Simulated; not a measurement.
# GaAs/InP: short-period superlattices, part 2 of 7

Aim: gap, minibands and decay constants of GaAs/InP superlattices of several periods. The crystals are GaAs zinc blende(001) and InP zinc blende(001), on a common net of side 4.066 Å (+0.0 % and -3.5 % against typed lattice constants near PBE's). Layer spacings come from each crystal relaxed along the normal on that net, and the joins take bond lengths estimated from both crystals. The stacks are then relaxed. The first steps treat the bulk crystals alone. r2SCAN has lattice constants of its own, so the true strain differs.

r2SCAN DFT, plane waves, PAW files (the session's first sound run).

So far, gap on the k-mesh (eV): step 3 (band edges, strain 0, crystal GaAs zinc blende(001)) 0.724.

## 4. Relaxing along the normal, strain -0.0352, crystal InP zinc blende(001)

System of this step: InP. Symmetry: I-4m2, No. 119, tetragonal system. Conventional cell: a = 4.066 Å, b = 4.066 Å, c = 6.107 Å, α = 90.00°, β = 90.00°, γ = 90.00°. Nearest to In lie 4 P at 2.54 Å. P has 4 In at 2.54 Å nearest. Farther neighbours are not listed.

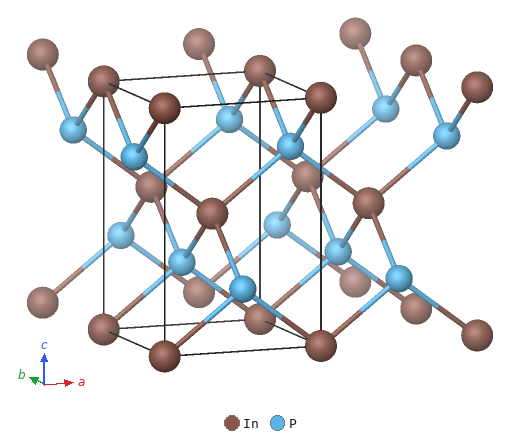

The cell of this step (indium brown, phosphorus blue). 2×2×1 cells are drawn. Some periodic images of atoms are drawn too.

The crystal is held to the common net and relaxed along the normal.

Contents of input.yaml:

```yaml
crystal:
  lattice:
    - [4.0658639918, 0.0, 0.0]
    - [0.0, 4.0658639918, 0.0]
    - [0.0, 0.0, 6.107]
  atoms:
    - { symbol: In, position: [0.0, 0.0, 0.0] }
    - { symbol: P, position: [0.5, 0.0, 0.25] }
    - { symbol: In, position: [0.5, 0.5, 0.5] }
    - { symbol: P, position: [0.0, 0.5, 0.75] }
kpoints:
  mp_grid: { grid: [6, 6, 4] }
scf:
  occupations: { method: fixed }
  max_iter: 120
hamiltonian:
  xc: r2scan
output: {}
relax:
  f_tol: 0.01
  max_steps: 40
  cell: { fix: [a, b, angles] }
```

Command:

```sh
> dft run input.yaml --threads 8 --pin off --max-ram 20480MiB --backend cpu --events-out ev --progress --plain --runs-dir out
```

Numbers of over 12 decimals in the logs are rounded to 6 here.

Log:

```text
[...]
Crystal: 4 atoms, lattice volume = 100.956 Å³
Basis set: ecut = 500 eV, 2599 PW (Γ), exchange–correlation on 120×120×180 points (64 copies of the dense FFT grid, shifted against one another)
Bands: 22, of which v1, the nominal top of the filled ones, is band 18 counted from 1 (17 counted from 0)
Symmetry: 16 space group operations
[...]
k-points: 30 of 144 (time reversal used)
[...]
SCF iter   1: F=—  HF=-12743.408068 eV  |F-HF|=—  |Δ(HF+E_count)|=         —  Δρ=6.70e-3  dr2=3.43e-2  dr2_τ=2.22e-2  ethr=1.77e-3  ⟨swp⟩=5.0  Hψ=3021  notcnv=0  defer=56
[...]
SCF iter   6: F=-12743.423752 eV  HF=-12743.423752 eV  |F-HF|=5.15e-9  |Δ(HF+E_count)|=   1.75e-8  Δρ=3.38e-6  dr2=1.56e-8  dr2_τ=5.56e-10  ethr=2.78e-10  ⟨swp⟩=5.6  Hψ=2632  notcnv=0
SCF 1 converged in 6 iterations: F = -12743.423752 eV  dr2 = 1.56e-8
[...]
relax step   1: F+E_penalty+E_count = -12743.42375177 eV  Δ(F+E_penalty+E_count) = +0.000e0 eV  max|allowed force component| = 5.811e-17 eV/Å  Δτ_max = 0.0000 Å  P = +1.373 GPa  Ω = 100.956 Å³  fix = [a, b, alpha, beta, gamma]  reactions: a +2.398, b +2.398 GPa  (6 SCF iters, dr2 threshold 1.00e-7 eV, accepted)
Crystal: 4 atoms, lattice volume = 100.235 Å³
Basis set: ecut = 500 eV, 2575 PW (Γ), exchange–correlation on 120×120×180 points (64 copies of the dense FFT grid, shifted against one another)
[...]
SCF iter   7: F=-12743.424997 eV  HF=-12743.424997 eV  |F-HF|=5.12e-8  |Δ(HF+E_count)|=   2.63e-8  Δρ=1.06e-5  dr2=1.56e-7  dr2_τ=1.27e-9  ethr=1.11e-9  ⟨swp⟩=4.4  Hψ=2083  notcnv=0
SCF 2 converged in 7 iterations: F = -12743.424997 eV  dr2 = 1.56e-7
relax step   2: F+E_penalty+E_count = -12743.42499732 eV  Δ(F+E_penalty+E_count) = -1.246e-3 eV  max|allowed force component| = 1.405e-16 eV/Å  Δτ_max = 0.0000 Å  P = +1.938 GPa  Ω = 100.235 Å³  energy of the carried Pulay correction = +6.906e-5 eV  fix = [a, b, alpha, beta, gamma]  reactions: a +2.828, b +2.828 GPa  (7 SCF iters, dr2 threshold 4.00e-7 eV, accepted)
Crystal: 4 atoms, lattice volume = 100.371 Å³
Basis set: ecut = 500 eV, 2591 PW (Γ), exchange–correlation on 120×120×180 points (64 copies of the dense FFT grid, shifted against one another)
[...]
SCF iter   5: F=-12743.425051 eV  HF=-12743.425051 eV  |F-HF|=1.85e-8  |Δ(HF+E_count)|=   1.70e-8  Δρ=5.08e-6  dr2=4.19e-8  dr2_τ=4.43e-10  ethr=1.74e-10  ⟨swp⟩=4.8  Hψ=2103  notcnv=0
SCF 3 converged in 5 iterations: F = -12743.425051 eV  dr2 = 4.19e-8
relax step   3: F+E_penalty+E_count = -12743.42505134 eV  Δ(F+E_penalty+E_count) = -5.402e-5 eV  max|allowed force component| = 1.292e-16 eV/Å  Δτ_max = 0.0000 Å  P = +1.829 GPa  Ω = 100.371 Å³  energy of the carried Pulay correction = +5.594e-5 eV  fix = [a, b, alpha, beta, gamma]  reactions: a +2.745, b +2.745 GPa  (5 SCF iters, dr2 threshold 6.28e-8 eV, accepted)
[...]
SCF iter   4: F=-12743.424993 eV  HF=-12743.424993 eV  |F-HF|=0.00e0  |Δ(HF+E_count)|=  5.02e-10  Δρ=1.52e-7  dr2=1.90e-11  dr2_τ=3.38e-12  ethr=1.00e-12  ⟨swp⟩=3.8  Hψ=3143  notcnv=0
SCF 4 converged in 4 iterations: F = -12743.424993 eV  dr2 = 1.90e-11
relax step   4: F+E_penalty+E_count = -12743.42499266 eV  Δ(F+E_penalty+E_count) = +5.868e-5 eV  max|allowed force component| = 1.076e-16 eV/Å  Δτ_max = 0.0000 Å  P = +1.829 GPa  Ω = 100.371 Å³  fix = [a, b, alpha, beta, gamma]  reactions: a +2.745, b +2.745 GPa  stress off target by 1.95e-3 GPa on what of the cell is left free  SCF on the basis re-selected at this cell (its energy is not comparable with the rows above)  (4 SCF iters)
[...]
SCF converged after 4 iterations
Free energy (F): -12743.424993 eV
[...]
Internal energy: -12743.424993 eV  (E = F + TS)
E sigma→0 (E₀):  -12743.424993 eV
Fermi energy:    6.953768 eV
[...]
--- Stress (GPa, compression-positive) ---
        2.744614       0.000000      -0.000000
        0.000000       2.744614      -0.000000
       -0.000000      -0.000000      -0.001949
  P = ⅓ Tr σ = 1.8291 GPa (18.291 kbar)
--- Relaxed structure (3 steps of the walk, 3 accepted, 1 SCFs on fresh bases) ---
[...]
cell:  # Å, volume = 100.3714 Å³
    - [4.0658639918, 0.0, 0]
    - [0.0, 4.0658639918, 0]
    - [0, 0, 6.071615]
  atoms:
    - { symbol: In, position: [0, 0, 0.0] }
    - { symbol: P, position: [0.5, 0, 0.25] }
    - { symbol: In, position: [0.5, 0.5, 0.5] }
    - { symbol: P, position: [0, 0.5, 0.75] }
```

Wall time 6.4 s (8 threads of Arm Neoverse V2, shared host); peak memory 0.58 GiB.

The steps of the relaxation:

```csv
step,energy less that of the first step (eV),largest force component (eV/Å),pressure (GPa),volume (Å³)
1,0.0000,0.0000,1.37,100.96
2,-0.0012,0.0000,1.94,100.23
3,-0.0013,0.0000,1.83,100.37
4*,-0.0012,0.0000,1.83,100.37
```

Relaxation steps marked * repeat the geometry before them on a plane-wave basis chosen anew for their cell, so energy and pressure can jump there.

The run keeps the 16 symmetry operations that it works with, so distortions that break them were not tested.

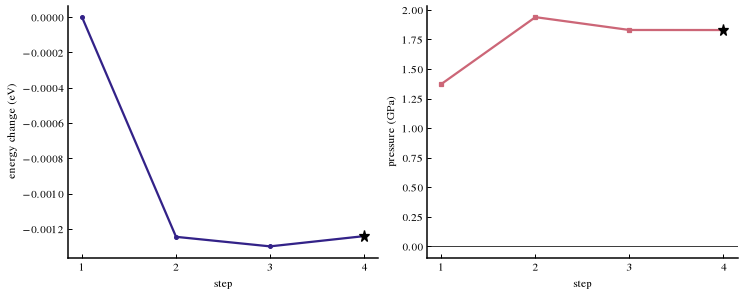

Energy and pressure along the relaxation. Stars mark steps on a basis chosen anew.

```csv
"conventional cell, symmetrised",before,after,change
a (Å),4.066,4.066,-0.0 %
b (Å),4.066,4.066,-0.0 %
c (Å),6.107,6.072,-0.6 %
volume (Å³/atom),25.24,25.09,-0.6 %
```

The relaxed structure:

```xyz
4
Lattice="4.0659 0.0000 0.0000 0.0000 4.0659 0.0000 0.0000 0.0000 6.0716" Properties=species:S:1:pos:R:3 pbc="T T T"
In    0.0000    0.0000    0.0000
P     2.0329    0.0000    1.5179
In    2.0329    2.0329    3.0358
P     0.0000    2.0329    4.5537
```

This step gave:

```
free energy  : -12743.4250 eV
Fermi energy : 6.954 eV
pressure     : 1.829 GPa
```

The cell shrank by 0.6 % in volume.

## 5. The bulk crystal and its band edges, strain -0.0352, crystal InP zinc blende(001)

The band edges of the next crystal.

input.yaml, as its differences from that of step 4:

```diff
@@ -4,3 +4,3 @@
     - [0.0, 4.0658639918, 0.0]
-    - [0.0, 0.0, 6.107]
+    - [0.0, 0.0, 6.0716148925]
   atoms:
@@ -12,2 +12,3 @@
   mp_grid: { grid: [6, 6, 4] }
+  band_path: { path: [VBM, CBM], npoints: 24 }
 scf:
@@ -17,6 +18,7 @@
   xc: r2scan
-output: {}
-relax:
-  f_tol: 0.01
-  max_steps: 40
-  cell: { fix: [a, b, angles] }
+output:
+  eigenvalues: true
+checkpoint:
+  write: InP.run
+  compress: false
+  write_wavefunctions: false
```

Log:

```text
[...]
Crystal: 4 atoms, lattice volume = 100.371 Å³
Basis set: ecut = 500 eV, 2591 PW (Γ), exchange–correlation on 120×120×180 points (64 copies of the dense FFT grid, shifted against one another)
Bands: 22, of which v1, the nominal top of the filled ones, is band 18 counted from 1 (17 counted from 0)
Symmetry: 16 space group operations
[...]
k-points: 30 of 144 (time reversal used)
[...]
SCF iter   1: F=—  HF=-12743.408469 eV  |F-HF|=—  |Δ(HF+E_count)|=         —  Δρ=6.73e-3  dr2=3.45e-2  dr2_τ=2.27e-2  ethr=1.77e-3  ⟨swp⟩=5.1  Hψ=2992  notcnv=0  defer=59
[...]
SCF iter   6: F=-12743.424993 eV  HF=-12743.424993 eV  |F-HF|=3.36e-9  |Δ(HF+E_count)|=   2.68e-8  Δρ=3.83e-6  dr2=2.00e-8  dr2_τ=1.13e-9  ethr=2.78e-10  ⟨swp⟩=7.9  Hψ=3236  notcnv=0
SCF 1 converged in 6 iterations: F = -12743.424993 eV  dr2 = 2.00e-8
[...]
SCF converged after 6 iterations
Free energy (F): -12743.424993 eV
[...]
Internal energy: -12743.424993 eV  (E = F + TS)
E sigma→0 (E₀):  -12743.424993 eV
Fermi energy:    6.953816 eV
[...]
--- Band table (eV; the first three rows and the last of 30) ---
  k-point 0: bands = [... 14 lower, 4.6598, 6.6587, 6.9538, 6.9538, 8.0221, 9.0860, 9.7433, 11.2694]
  k-point 1: bands = [... 14 lower, 4.8976, 5.2098, 6.4447, 6.4447, 9.2720, 9.3738, 10.0181, 10.7739]
  k-point 2: bands = [... 14 lower, 5.5602, 5.5602, 5.5602, 5.5602, 9.8634, 9.8634, 10.3780, 10.3780]
  k-point 29: bands = [... 14 lower, 3.7833, 3.7833, 3.8485, 3.8485, 11.1995, 11.1995, 11.3380, 11.3380]
```

Run time: 5.9 s. Hardware: 8 threads; peak memory 0.57 GiB.

Numbers from this step:

| Property | Result |
| --- | --- |
| gap on the k-mesh | 1.068 eV |
| gap on path | 1.068 eV, by band count; negative where bands overlap |

Levels at VBM (eV): -6.22, -2.29, -2.29, -0.30, 0.00, 0.00, 1.07, 2.13, 2.79, 4.32.

The searched edges give 1.07 eV, as on the mesh.

## 6. Relaxation, stack GaAs 2 / InP 2, atomic layers of each crystal 2×2

System of this step: GaAs (2) / InP (2). The cell holds 4 atoms: 1 As, 1 Ga, 1 P and 1 In. Its edges and angles: a = 4.066 Å, b = 4.066 Å, c = 5.797 Å, α = 90.0°, β = 90.0°, γ = 90.0°. Regions: 0: GaAs, 2 atoms (1 As and 1 Ga); 1: InP, 2 atoms (1 P and 1 In). The structure's axis is c.

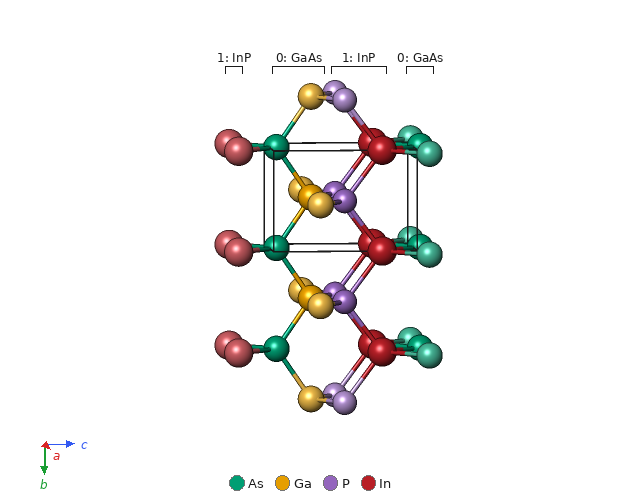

The cell of this step (arsenic teal, gallium orange, phosphorus purple, indium red). 1×2×1 cells are drawn. Some periodic images of atoms are drawn too.

The stack is relaxed at a fixed cell, since the spacings at the joins were only estimated. The total length stays as laid.

Contents of input.yaml:

```yaml
crystal:
  lattice:
    - [4.0658639918, 0.0, 0.0]
    - [0.0, 4.0658639918, 0.0]
    - [0.0, 0.0, 5.7965932764]
  atoms:
    - { symbol: As, position: [0.5, 0.0, 0.0] }
    - { symbol: Ga, position: [0.5, 0.5, 0.2410679657] }
    - { symbol: P, position: [0.0, 0.5, 0.441666337] }
    - { symbol: In, position: [0.0, 0.0, 0.7035276839] }
kpoints:
  mp_grid: { grid: [6, 6, 4] }
scf:
  occupations: { method: fixed }
  max_iter: 120
hamiltonian:
  xc: r2scan
output:
  eigenvalues: false
  forces: true
relax:
  f_tol: 0.02
  max_steps: 40
```

Log:

```text
settings of this run that can trade accuracy for cost: output.eigenvalues: false. Do not mix this run's numbers with those of runs without the same settings; the input reference describes each key
[...]
Crystal: 4 atoms, lattice volume = 95.825 Å³
Basis set: ecut = 500 eV, 2461 PW (Γ), exchange–correlation on 120×120×180 points (64 copies of the dense FFT grid, shifted against one another)
Bands: 28, of which v1, the nominal top of the filled ones, is band 23 counted from 1 (22 counted from 0)
Symmetry: 4 space group operations
[...]
k-points: 48 of 144 (time reversal used)
[...]
SCF iter   1: F=—  HF=-15027.335777 eV  |F-HF|=—  |Δ(HF+E_count)|=         —  Δρ=7.68e-3  dr2=3.93e-2  dr2_τ=1.54e-2  ethr=1.77e-3  ⟨swp⟩=5.2  Hψ=5206  notcnv=0  defer=136
[...]
SCF iter   6: F=-15027.349627 eV  HF=-15027.349626 eV  |F-HF|=6.77e-7  |Δ(HF+E_count)|=   3.24e-6  Δρ=4.40e-5  dr2=2.49e-6  dr2_τ=3.84e-8  ethr=2.17e-8  ⟨swp⟩=5.0  Hψ=4922  notcnv=0
SCF 1 converged in 6 iterations: F = -15027.349627 eV  dr2 = 2.49e-6
[...]
relax step   1: F+E_penalty+E_count = -15027.34962655 eV  Δ(F+E_penalty+E_count) = +0.000e0 eV  max|allowed force component| = 9.530e-1 eV/Å  Δτ_max = 0.0000 Å  (6 SCF iters, dr2 threshold 1.00e-5 eV, accepted)
[...]
SCF iter   6: F=-15027.393370 eV  HF=-15027.393370 eV  |F-HF|=2.76e-7  |Δ(HF+E_count)|=   8.48e-6  Δρ=5.73e-5  dr2=3.33e-6  dr2_τ=1.36e-7  ethr=5.95e-8  ⟨swp⟩=4.3  Hψ=4563  notcnv=0
SCF 2 converged in 6 iterations: F = -15027.393370 eV  dr2 = 3.33e-6
relax step   2: F+E_penalty+E_count = -15027.39337019 eV  Δ(F+E_penalty+E_count) = -4.374e-2 eV  max|allowed force component| = 9.345e-1 eV/Å  Δτ_max = 0.1141 Å  (6 SCF iters, dr2 threshold 5.68e-5 eV, accepted)
SCF iter   1: F=—  HF=-15027.373370 eV  |F-HF|=—  |Δ(HF+E_count)|=         —  Δρ=3.68e-3  dr2=8.04e-3  dr2_τ=6.40e-2  ethr=1.43e-4  ⟨swp⟩=5.5  Hψ=3710  notcnv=0  defer=96
[...]
SCF iter   5: F=-15027.433321 eV  HF=-15027.433318 eV  |F-HF|=2.10e-6  |Δ(HF+E_count)|=   1.16e-5  Δρ=6.81e-5  dr2=4.22e-6  dr2_τ=8.08e-8  ethr=6.14e-8  ⟨swp⟩=4.8  Hψ=4850  notcnv=0
SCF 3 converged in 5 iterations: F = -15027.433321 eV  dr2 = 4.22e-6
relax step   3: F+E_penalty+E_count = -15027.43332055 eV  Δ(F+E_penalty+E_count) = -3.995e-2 eV  max|allowed force component| = 1.465e-1 eV/Å  Δτ_max = 0.0500 Å  (5 SCF iters, dr2 threshold 5.46e-5 eV, accepted)
[...]
relax step   4: F+E_penalty+E_count = -15027.43469980 eV  Δ(F+E_penalty+E_count) = -1.379e-3 eV  max|allowed force component| = 6.416e-2 eV/Å  Δτ_max = 0.0128 Å  (4 SCF iters, dr2 threshold 1.34e-6 eV, accepted)
SCF iter   1: F=—  HF=-15027.434688 eV  |F-HF|=—  |Δ(HF+E_count)|=         —  Δρ=3.71e-4  dr2=6.37e-5  dr2_τ=2.00e-4  ethr=1.56e-6  ⟨swp⟩=3.5  Hψ=3150  notcnv=0  defer=96
[...]
SCF iter   5: F=-15027.434965 eV  HF=-15027.434965 eV  |F-HF|=6.37e-9  |Δ(HF+E_count)|=   7.81e-8  Δρ=5.99e-6  dr2=4.24e-8  dr2_τ=9.32e-10  ethr=2.17e-10  ⟨swp⟩=5.0  Hψ=5080  notcnv=0
SCF 5 converged in 5 iterations: F = -15027.434965 eV  dr2 = 4.24e-8
relax step   5: F+E_penalty+E_count = -15027.43496543 eV  Δ(F+E_penalty+E_count) = -2.656e-4 eV  max|allowed force component| = 9.719e-3 eV/Å  Δτ_max = 0.0047 Å  (5 SCF iters, accepted)
[...]
SCF iter   2: F=-15027.434965 eV  HF=-15027.434965 eV  |F-HF|=4.71e-9  |Δ(HF+E_count)|=   1.84e-9  Δρ=3.37e-6  dr2=1.59e-8  dr2_τ=1.68e-10  ethr=9.21e-11  ⟨swp⟩=4.0  Hψ=4153  notcnv=0
SCF 6 converged in 2 iterations: F = -15027.434965 eV  dr2 = 1.59e-8
SCF converged after 2 iterations
Free energy (F): -15027.434965 eV
[...]
Internal energy: -15027.434965 eV  (E = F + TS)
E sigma→0 (E₀):  -15027.434965 eV
Fermi energy:    7.436502 eV
[...]
--- Forces (eV/Å), atoms counted from 1 ---
  atom   1  As     0.00000000     0.00000000     0.00405977
  atom   2  Ga     0.00000000     0.00000000    -0.00243808
  atom   3  P      0.00000000     0.00000000    -0.00972281
  atom   4  In     0.00000000     0.00000000     0.00808341
  max |Σ_I F_I| component: 1.77e-5 eV/Å
--- Relaxed structure (5 steps of the walk, 5 accepted, 0 SCFs on fresh bases) ---
  F+E_penalty+E_count = -15027.43496543 eV   max|allowed force component| = 9.719e-3 eV/Å
  atoms:
    - { symbol: As, position: [0.5, 0.0, -0.00762077] }
    - { symbol: Ga, position: [0.5, 0.5, 0.229533] }
    - { symbol: P, position: [0.0, 0.5, 0.451084] }
    - { symbol: In, position: [0.0, 0.0, 0.713266] }
[...]
```

The job ended after 13 s (8 threads; peak memory 0.69 GiB).

The steps of the relaxation:

```csv
step,energy less that of the first step (eV),largest force component (eV/Å)
1,0.0000,0.9530
2,-0.0437,0.9345
3,-0.0837,0.1465
4,-0.0851,0.0642
5,-0.0853,0.0097
```

The run keeps the 4 symmetry operations that it works with, so distortions that break them were not tested.

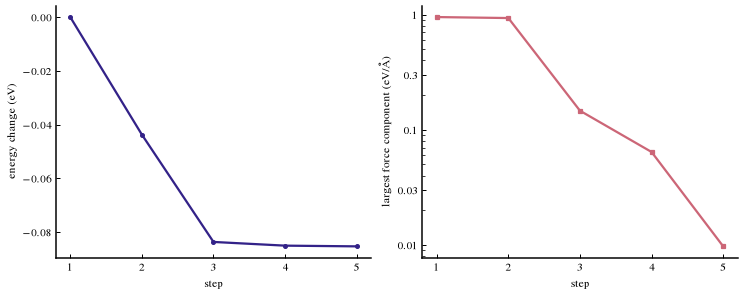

Energy and largest force along the relaxation.

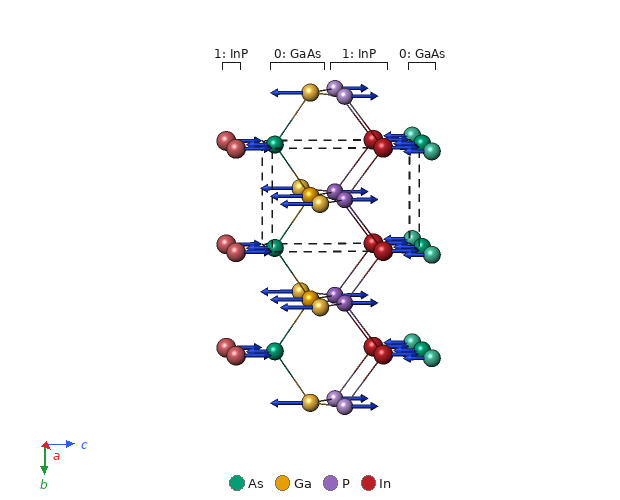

Displacements in the relaxation, exaggerated; the longest in the cell stands for 0.07 Å. 1×2×1 cells are drawn. Some periodic images of atoms are drawn too.

The atoms that moved most (Å):

```csv
atom,dx,dy,dz,length
Ga2,0.000,0.000,-0.067,0.067
In4,0.000,0.000,0.056,0.056
P3,0.000,0.000,0.055,0.055
As1,0.000,0.000,-0.044,0.044
```

The relaxed structure:

```xyz
4
Lattice="4.0659 0.0000 0.0000 0.0000 4.0659 0.0000 0.0000 0.0000 5.7966" Properties=species:S:1:pos:R:3 pbc="T T T"
As    2.0329    0.0000   -0.0442
Ga    2.0329    2.0329    1.3305
P     0.0000    2.0329    2.6147
In    0.0000    0.0000    4.1345
```

Numbers from this step:

* free energy: -15027.4350 eV
* Fermi energy: 7.437 eV

The largest force component on a free atom ends at 0.0097 eV/Å.

(Continued in part 3 of 7.)

[Logs are printed without paths, hosts, clocks, repeated set-up lines and the standing remarks that a program may print on its own settings, such as how far it seeks lower states.]

[Hosts, paths, dates, database ids (printed as entryN), source tags and the programs' standing remarks are cut or masked in the printed files.]
